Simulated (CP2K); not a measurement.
**C6H12S (cyclopentylmethylsulfide) at RM1**

Aim: the vertical ionisation energy of C6H12S (cyclopentylmethylsulfide) at RM1, from 2 runs. 

Program for the calculation: CP2K 2026.2.

2 further runs of the same task are left out: 2 set aside as unsound or not needed.

## 1. The structure to begin with

The species is C6H12S (19 atoms), meant as a singlet with charge 0. As SMILES, `CSC1CCCC1`. The shape is that of a GFN2-xTB optimisation. This is one conformer, not always the lowest.

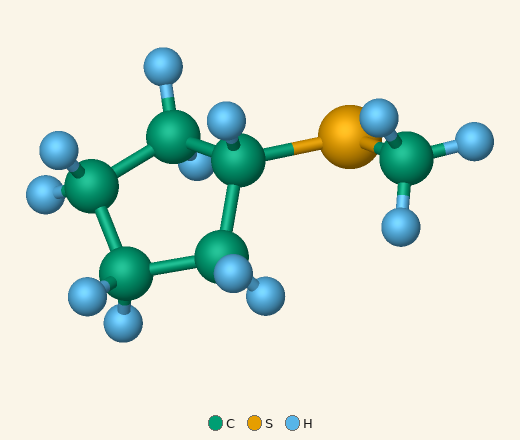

The structure, seen from a chosen angle (carbon teal, sulfur amber, hydrogen blue).

## 2. A single-point energy at RM1

Input file run.inp:

```
&GLOBAL
 PROJECT run
 RUN_TYPE ENERGY
 PRINT_LEVEL MEDIUM
&END

&FORCE_EVAL
 METHOD Quickstep
 &DFT
  &QS
   METHOD RM1
   EPS_DEFAULT 1.0E-10
   &SE
    &COULOMB
     CUTOFF [angstrom] 50
     RC_RANGE [angstrom] 0
    &END
    &EXCHANGE
     CUTOFF [angstrom] 50
     RC_RANGE [angstrom] 0
    &END
   &END
  &END
  &POISSON
   PERIODIC NONE
   POISSON_SOLVER ANALYTIC
  &END
  &SCF
   SCF_GUESS ATOMIC
   EPS_SCF 1.0E-06
   MAX_SCF 30
   &OT
    MINIMIZER DIIS
    PRECONDITIONER FULL_ALL
   &END
   &OUTER_SCF
    EPS_SCF 1.0E-06
    MAX_SCF 10
   &END
  &END
  ! extra output
  &PRINT
   &MOMENTS
    PERIODIC F
    REFERENCE COM
    MAX_MOMENT 1
   &END
   &MO_CUBES
    NLUMO 1
    NHOMO -1
    WRITE_CUBE F
   &END
   &HIRSHFELD OFF
   &END
  &END
 &END
 ! structure
 &SUBSYS
  ! box in angstrom
  &CELL
   ABC 14.5 15.4 14.5
   PERIODIC NONE
  &END
  &COORD
   UNIT bohr
   C      2.5204222    -4.2478398    -2.8864244
   S      2.0490489    -0.8983191    -3.4558744
   C      1.0023296     0.0649121    -0.3095749
   C      0.7486906     2.9281495    -0.1339249
   C     -0.8844296     3.2726088     2.2162330
   C     -2.8325861     1.1290925     2.0539433
   C     -1.6268085    -0.9273642     0.3835388
   H      3.3075498    -5.0333422    -4.6079271
   H      3.8386952    -4.4980395    -1.3325215
   H      0.7221966    -5.1418881    -2.4648832
   H      2.4302067    -0.6125925     1.0214915
   H      2.5708968     3.8727480    -0.0028346
   H     -0.2335701     3.6273671    -1.8062191
   H      0.2798117     3.0512085     3.9037962
   H     -1.7720529     5.1267703     2.2872300
   H     -4.5736852     1.8110379     1.1942502
   H     -3.2993862     0.4054218     3.9228447
   H     -2.7282165    -1.1908865    -1.3380017
   H     -1.5191319    -2.7390446     1.3548580
  &END
  &TOPOLOGY
   &CENTER_COORDINATES
   &END
  &END
 &END
&END
```

Started as:

```console
$ OMP_NUM_THREADS=1 cp2k.psmp run.inp > run.out
```

Standard output:

```text
CP2K| version string:                                       CP2K version 2026.2
[...]
 GLOBAL| Method name                                                        CP2K
[...]
 GLOBAL| Run type                                                         ENERGY
[...]
                             - Atoms:                                         19
[...]
                             - Spherical basis functions:                     40
[...]
 Number of electrons:                                                         42
[...]
     1 OT DIIS     0.15E+00    0.0     0.30954084       -31.2929830695 -3.13E+01
[...]
     9 OT DIIS     0.15E+00    0.0     0.00000025       -40.8465698651 -2.04E-10
  *** SCF run converged in     9 steps ***
  Core-core repulsion energy [eV]:                           4233.09918869007015
  Core Hamiltonian energy [eV]:                             -1700.73937219761183
  Two-electron integral energy [eV]:                        -7287.70301663102600
  Electronic energy [eV]:                                   -5344.59088051312574
  Total energy [eV]:                                        -1111.49169182305491
  Atomic reference energy [eV]:                              1110.57292824726233
  Heat of formation [kcal/mol]:                               -21.18719306442993
[...]
 SE_DIPOLE| Moment [Debye]          0.40561959       0.76825161      -1.52275916
 SE_DIPOLE| Derivative [a.u.]       0.00000000       0.00000000       0.00000000
 *** WARNING in qs_scf_post_se.F:140 :: Printing of MO cube files not ***
 *** implemented for Semi-Empirical method.                           ***
 ENERGY| Total FORCE_EVAL ( QS ) energy [hartree]            -40.846569865106389
[...]
```

It took 1.1 s on 1 thread of Intel Xeon 6975P-C (Granite Rapids), shared host; peak memory 0.19 GiB.

## 3. The doublet cation, same level

Input file gas.inp:

```
&GLOBAL
   PROJECT_NAME gas
   RUN_TYPE ENERGY
   PRINT_LEVEL MEDIUM
&END GLOBAL

&FORCE_EVAL
   METHOD Quickstep
   &DFT
      CHARGE 1
      MULTIPLICITY 2
      SPIN_POLARIZED T
      &QS
         METHOD RM1
         EPS_DEFAULT 1.0E-10
         &SE
            &COULOMB
               CUTOFF [angstrom] 50
               RC_RANGE [angstrom] 0
            &END COULOMB
            &EXCHANGE
               CUTOFF [angstrom] 50
               RC_RANGE [angstrom] 0
            &END EXCHANGE
         &END SE
      &END QS
      &POISSON
         PERIODIC NONE
         POISSON_SOLVER ANALYTIC
      &END POISSON
      &SCF
         SCF_GUESS ATOMIC
         EPS_SCF 1.0E-06
         MAX_SCF 80
         ADDED_MOS 4
         &DIAGONALIZATION
            ALGORITHM STANDARD
         &END DIAGONALIZATION
         &MIXING
            METHOD DIRECT_P_MIXING
            ALPHA 0.4
         &END MIXING
      &END SCF
      &PRINT
         &MOMENTS
            PERIODIC F
            REFERENCE COM
            MAX_MOMENT 1
         &END MOMENTS
         &MO ON
            ENERGIES T
            OCCUPATION_NUMBERS T
            NDIGITS 6
            &EACH
               QS_SCF 0
            &END EACH
            ADD_LAST NUMERIC
         &END MO
         &HIRSHFELD OFF
         &END HIRSHFELD
      &END PRINT
   &END DFT
   &SUBSYS
      &CELL
         ABC [angstrom] 14.5 15.4 14.5
         PERIODIC NONE
      &END CELL
      &COORD
         UNIT bohr
         C      2.5204222    -4.2478398    -2.8864244
         S      2.0490489    -0.8983191    -3.4558744
         C      1.0023296     0.0649121    -0.3095749
         C      0.7486906     2.9281495    -0.1339249
         C     -0.8844296     3.2726088     2.2162330
         C     -2.8325861     1.1290925     2.0539433
         C     -1.6268085    -0.9273642     0.3835388
         H      3.3075498    -5.0333422    -4.6079271
         H      3.8386952    -4.4980395    -1.3325215
         H      0.7221966    -5.1418881    -2.4648832
         H      2.4302067    -0.6125925     1.0214915
         H      2.5708968     3.8727480    -0.0028346
         H     -0.2335701     3.6273671    -1.8062191
         H      0.2798117     3.0512085     3.9037962
         H     -1.7720529     5.1267703     2.2872300
         H     -4.5736852     1.8110379     1.1942502
         H     -3.2993862     0.4054218     3.9228447
         H     -2.7282165    -1.1908865    -1.3380017
         H     -1.5191319    -2.7390446     1.3548580
      &END COORD
      &TOPOLOGY
         &CENTER_COORDINATES
         &END CENTER_COORDINATES
      &END TOPOLOGY
   &END SUBSYS
&END FORCE_EVAL
```

Started as:

```console
$ OMP_NUM_THREADS=1 cp2k.psmp gas.inp > gas.out
```

Standard output:

```text
CP2K| version string:                                       CP2K version 2026.2
[...]
 GLOBAL| Method name                                                        CP2K
[...]
 GLOBAL| Run type                                                         ENERGY
[...]
                             - Atoms:                                         19
[...]
                             - Spherical basis functions:                     40
[...]
 Number of electrons:                                                         21
[...]
     1 P_Mix/Diag. 0.40E+00    0.0     0.40306634       -28.6920265927 -2.87E+01
[...]
    22 DIIS/Diag.  0.28E-06    0.0     0.00000095       -40.5345448998 -4.50E-12
  *** SCF run converged in    22 steps ***
  Core-core repulsion energy [eV]:                           4233.09918869007015
  Core Hamiltonian energy [eV]:                             -1669.45324924211627
  Two-electron integral energy [eV]:                        -7333.29400033501042
  Electronic energy [eV]:                                   -5336.10024940962103
  Total energy [eV]:                                        -1103.00106071955133
  Atomic reference energy [eV]:                              1110.57292824726233
  Heat of formation [kcal/mol]:                               174.61142713401330
[...]
 SE_DIPOLE| Moment [Debye]         -2.62301178       2.93818563       3.10312072
 SE_DIPOLE| Derivative [a.u.]       0.00000000       0.00000000       0.00000000
 ENERGY| Total FORCE_EVAL ( QS ) energy [hartree]            -40.534544899810186
[...]
```

It took 0.9 s on 1 thread of Intel Xeon 6975P-C (Granite Rapids), shared host; peak memory 0.19 GiB.

## 4. Outcome

Level: RM1.

```
                                          quantity           value
                      singlet C6H12S: total energy    -40.84657 Eh
                     singlet C6H12S: dipole moment          1.75 D
                 singlet C6H12S: heat of formation  -21.2 kcal/mol
                      doublet cation: total energy    -40.53454 Eh
doublet cation: HOMO energy (highest over α and β)       -14.97 eV
 doublet cation: LUMO energy (lowest over α and β)        -8.06 eV
                 doublet cation: heat of formation  174.6 kcal/mol
vertical ionisation energy (to the doublet cation)        8.491 eV
```

In words: The vertical ionisation energy comes to 8.49 eV (819 kJ/mol).
